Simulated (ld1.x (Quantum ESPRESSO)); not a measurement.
**A PAW potential for tungsten, from input to tests**

Aim: build the potential from the settings below, then test how well it stands in for the atom: other configurations, scattering, ghost states and the plane-wave cutoff that it needs.

Program: ld1.x (Quantum ESPRESSO) 7.5. Reference atom: PBEsol, scalar-relativistic, spherical and spin-unpolarised. All values are calculated.

**1. Settings**

The settings as typed:

```
element                 : tungsten (W, Z = 74)
type                    : PAW
frozen core             : [Kr] 4d10 4f14
valence charge          : 14
reference configuration : 5s2 5p6 5d4 6s2 6p0
partial waves           : 5s (bound): rcut 1.55, rcutus 1.70 bohr; 6s (bound): rcut 1.55, rcutus 1.70 bohr; 5p (bound): rcut 1.85, rcutus 2.00 bohr; 6p (bound, empty): rcut 1.85, rcutus 2.00 bohr; 5d (bound): rcut 1.75, rcutus 2.15 bohr; 5d channel at 1 Ry: rcut 1.75, rcutus 2.15 bohr
local potential         : all-electron potential smoothed inside 1.85 bohr (lloc = -1)
core correction         : a·sin(br)/r model core inside 1.20 bohr
augmentation charge     : PSQ, inside the norm-conserving radii
```

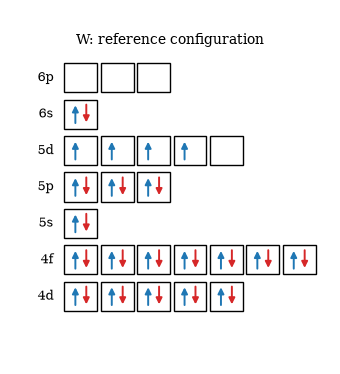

The outer shells as boxes. The arrows follow Hund's rule for the drawing; the calculation itself is spin-unpolarised.

An earlier all-electron run gives the scale for the radii.

All-electron outer shells of the reference configuration (PBEsol, scalar-relativistic, ld1.x):

| shell | level (eV) | outermost node (bohr) | outermost maximum (bohr) |
| --- | --- | --- | --- |
| 4d | -238.27 | 0.22 | 0.45 |
| 5s | -79.11 | 0.53 | 0.96 |
| 5p | -43.22 | 0.57 | 1.09 |
| 4f | -33.24 | – | 0.43 |
| 6s | -5.75 | 1.28 | 2.64 |
| 5d | -4.51 | 0.63 | 1.49 |
| 6p | -1.33 | 1.54 | 3.70 |

**2. The generation run**

W.in

```
 &input
   title='W', zed=74., rel=1, dft='PBESOL', iswitch=3,
   config='[Xe] 4f14 5d4 6s2 6p0',
   nld=3, rlderiv=2.35, eminld=-8.0, emaxld=5.0, deld=0.04
 /
 &inputp
   pseudotype=3, lpaw=.true., tm=.true., lloc=-1, rcloc=1.85,
   nlcc=.true., rcore=1.20,
   which_augfun='PSQ', rmatch_augfun_nc=.true.,
   file_pseudopw='W.UPF', file_wfcaegen='ae.wfc', file_wfcncgen='nc.wfc', file_beta='beta', file_chi='chi', file_wfcusgen='us.wfc'
 /
6
5S  1  0   2.00   0.00  1.55  1.70  0.0
6S  2  0   2.00   0.00  1.55  1.70  0.0
5P  2  1   6.00   0.00  1.85  2.00  0.0
6P  3  1   0.00   0.00  1.85  2.00  0.0
5D  3  2   4.00   0.00  1.75  2.15  0.0
5D  3  2   0.00   1.00  1.75  2.15  0.0
 &test
   configts(1)='5s2 5p6 5d4 6s2 6p0'
 /
```

Launch:

```bash
$ ld1.x < W.in > W.out
```

Output in W.out (without the banner and most projector matrices):

```text
     Program LD1 v.7.5
     --------------------------- All-electron run ----------------------------

     W
     scalar relativistic calculation

     atomic number is 74.00
     dft =PBESOL   lsd =0 sic =0 latt =0  beta=0.20 tr2=1.0E-14
     Exchange-correlation= PBESOL
                           (   1   4  10   8   0   0   0)
     mesh =1273 r(mesh) =  99.08072 a.u. xmin = -7.00 dx = 0.01250
     1 Ry =  13.60569312 eV, c = 137.03599908

     n l     nl                  e(Ry)          e(Ha)          e(eV)
     1 0     1S 1( 2.00)     -5106.1401     -2553.0700    -69472.5750
     2 0     2S 1( 2.00)      -881.3270      -440.6635    -11991.0646
     2 1     2P 1( 6.00)      -770.7920      -385.3960    -10487.1593
     3 0     3S 1( 2.00)      -202.9587      -101.4793     -2761.3933
     3 1     3P 1( 6.00)      -170.2322       -85.1161     -2316.1277
     4 0     4S 1( 2.00)       -41.8458       -20.9229      -569.3409
     4 1     4P 1( 6.00)       -31.1112       -15.5556      -423.2890
     3 2     3D 1(10.00)      -132.5923       -66.2962     -1804.0105
     5 0     5S 1( 2.00)        -5.8143        -2.9071       -79.1074
     5 1     5P 1( 6.00)        -3.1767        -1.5883       -43.2212
     4 2     4D 1(10.00)       -17.5123        -8.7561      -238.2667
     4 3     4F 1(14.00)        -2.4430        -1.2215       -33.2382
     5 2     5D 1( 4.00)        -0.3316        -0.1658        -4.5117
     6 0     6S 1( 2.00)        -0.4223        -0.2112        -5.7458
     6 1     6P 1( 0.00)        -0.0979        -0.0489        -1.3315

     final scf error:  2.3E-15 reached in  33 iterations

     Etot =  -32275.537659 Ry,  -16137.768830 Ha, -439131.060773 eV

     Ekin =   35567.121355 Ry,   17783.560677 Ha,  483915.338421 eV
     Encl =  -79818.466412 Ry,  -39909.233206 Ha,-1085985.559546 eV
     Eh   =   12611.683664 Ry,    6305.841832 Ha,  171590.697692 eV
     Exc  =    -635.876266 Ry,    -317.938133 Ha,   -8651.537340 eV

     normalization and overlap integrals

     s(1S/1S) =  1.000000  <r> =   0.0183  <r2> =    0.0005  r(max) =   0.0115
     s(2S/2S) =  1.000000  <r> =   0.0776  <r2> =    0.0071  r(max) =   0.0653
     s(2P/2P) =  1.000000  <r> =   0.0694  <r2> =    0.0059  r(max) =   0.0541
     s(3S/3S) =  1.000000  <r> =   0.2011  <r2> =    0.0462  r(max) =   0.1842
     s(3P/3P) =  1.000000  <r> =   0.2014  <r2> =    0.0470  r(max) =   0.1842
     s(4S/4S) =  1.000000  <r> =   0.4496  <r2> =    0.2282  r(max) =   0.4204
     s(4P/4P) =  1.000000  <r> =   0.4781  <r2> =    0.2601  r(max) =   0.4419
     s(3D/3D) =  1.000000  <r> =   0.1824  <r2> =    0.0390  r(max) =   0.1490
     s(5S/5S) =  1.000000  <r> =   1.0667  <r2> =    1.2791  r(max) =   0.9593
     s(5P/5P) =  1.000000  <r> =   1.2493  <r2> =    1.7719  r(max) =   1.0870
     s(4D/4D) =  1.000000  <r> =   0.5115  <r2> =    0.3032  r(max) =   0.4531
     s(4F/4F) =  1.000000  <r> =   0.6078  <r2> =    0.4646  r(max) =   0.4310
     s(5D/5D) =  1.000000  <r> =   2.0716  <r2> =    5.2601  r(max) =   1.4858
     s(6S/6S) =  1.000000  <r> =   3.1621  <r2> =   11.4190  r(max) =   2.6404
     s(6P/6P) =  1.000000  <r> =   4.7859  <r2> =   27.0086  r(max) =   3.7004

     ------------------------ End of All-electron run ------------------------

     --------------------- Generating PAW atomic setup --------------------

      Generating local potential from pseudized AE potential:
      Matching radius rcloc =   1.8500

      Local pseudo, rcloc= 1.861 Estimated cut-off energy=     7.27 Ry

      Computing core charge for nlcc:

       r > 1.20 : true rho core
       r < 1.20 : rho core = a sin(br)/r    a=   5.69  b=   2.25

      Integrated core pseudo-charge :   3.96
      Wfc-us  5S rcutus= 1.684  Estimated cut-off energy=    19.44 Ry
      Wfc-us  6S rcutus= 1.684  Estimated cut-off energy=    38.93 Ry
      Wfc-us  5P rcutus= 2.006  Estimated cut-off energy=    21.34 Ry
      Wfc-us  6P rcutus= 2.006  Estimated cut-off energy=    39.50 Ry
      Wfc-us  5D rcutus= 2.162  Estimated cut-off energy=    24.57 Ry
      Wfc-us  5D rcutus= 2.162  Estimated cut-off energy=    34.23 Ry

     Required augmentation: PSQ   radius:    2.150000

     Q pseudized with Bessel functions
     Expected ecutrho=     146.4653 due to l1=  2   l2=  2

     Estimated PAW energy = -749.915463 Ryd

     The PAW screened D coefficients
     6.70741     3.21921     0.00000     0.00000     0.00000     0.00000
     3.21921     1.28963     0.00000     0.00000     0.00000     0.00000
     0.00000     0.00000    -0.39276     0.61138     0.00000     0.00000
     0.00000     0.00000     0.61138     0.16173     0.00000     0.00000
     0.00000     0.00000     0.00000     0.00000    -0.11449    -0.03961
     0.00000     0.00000     0.00000     0.00000    -0.03961    -0.00577

     The PAW descreened D coefficients (US)
    -0.18140    -0.66180     0.00000     0.00000     0.00000     0.00000
    -0.66180    -0.58861     0.00000     0.00000     0.00000     0.00000
     0.00000     0.00000     1.89658    -0.04851     0.00000     0.00000
     0.00000     0.00000    -0.04851    -1.08106     0.00000     0.00000
     0.00000     0.00000     0.00000     0.00000     3.05999     0.13522
     0.00000     0.00000     0.00000     0.00000     0.13522     0.46642

     ------------------- End of pseudopotential generation -------------------

     [... the all-electron block is printed once more ...]


     Computing logarithmic derivative in   2.34481
     Message from routine run_pseudo:
     Warning: convergence not achieved
     Computing logarithmic derivative in   2.34481
     Computing the partial wave expansion
     R is outside the sphere for l=    0 j= 0.00
     R is outside the sphere for l=    0 j= 0.00
     R is outside the sphere for l=    1 j= 0.00
     R is outside the sphere for l=    1 j= 0.00
     R is outside the sphere for l=    2 j= 0.00
     R is outside the sphere for l=    2 j= 0.00

     ---------------------- Testing the pseudopotential ----------------------

     W
     scalar relativistic calculation

     atomic number is 74.00   valence charge is 14.00
     dft = SLA  PW   PSX  PSC   lsd =0 sic =0 latt =0  beta=0.20 tr2=1.0E-14
     mesh =1273 r(mesh) =  99.08072 xmin = -7.00 dx = 0.01250

     n l     nl             e AE (Ry)        e PS (Ry)    De AE-PS (Ry)
     1 0     5S   1( 2.00)       -5.81428       -5.81421       -0.00007
     2 1     5P   1( 6.00)       -3.17670       -3.17664       -0.00005
     3 2     5D   1( 4.00)       -0.33160       -0.33158       -0.00002
     2 0     6S   1( 2.00)       -0.42231       -0.42230       -0.00001
     3 1     6P   1( 0.00)       -0.09787       -0.09786       -0.00000

     eps = 7.6E-12  iter =201

     Etot =  -32275.537659 Ry,  -16137.768830 Ha, -439131.060773 eV
     Etotps =  -749.915455 Ry,    -374.957727 Ha,  -10203.119546 eV

     Ekin =     257.039511 Ry,     128.519755 Ha,    3497.200700 eV
     Encl =    -478.616428 Ry,    -239.308214 Ha,   -6511.908245 eV
     Ehrt =     107.538147 Ry,      53.769074 Ha,    1463.131029 eV
     Ecxc =    -635.876684 Ry,    -317.938342 Ha,   -8651.543030 eV
     (Ecc =      -4.811051 Ry,      -2.405525 Ha,     -65.457677 eV)

     ---------------------- End of pseudopotential test ----------------------
```

Run time: 6.9 s. Hardware: 1 thread of Intel Xeon 6975P-C, shared host. (Generation and the later configuration tests together.)

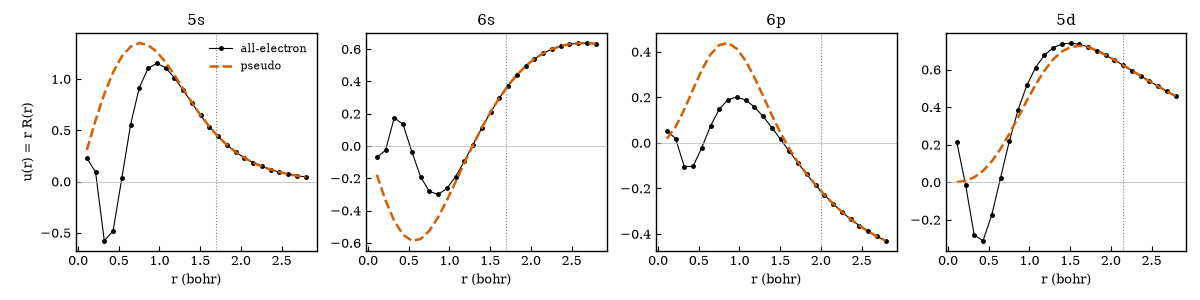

All-electron and pseudo partial waves (5s, 6s, 6p, 5d), with the matching radii dotted. The curves join 26 sampled radii, too few to resolve the innermost nodes.

(Continued in part 2 of 2.)
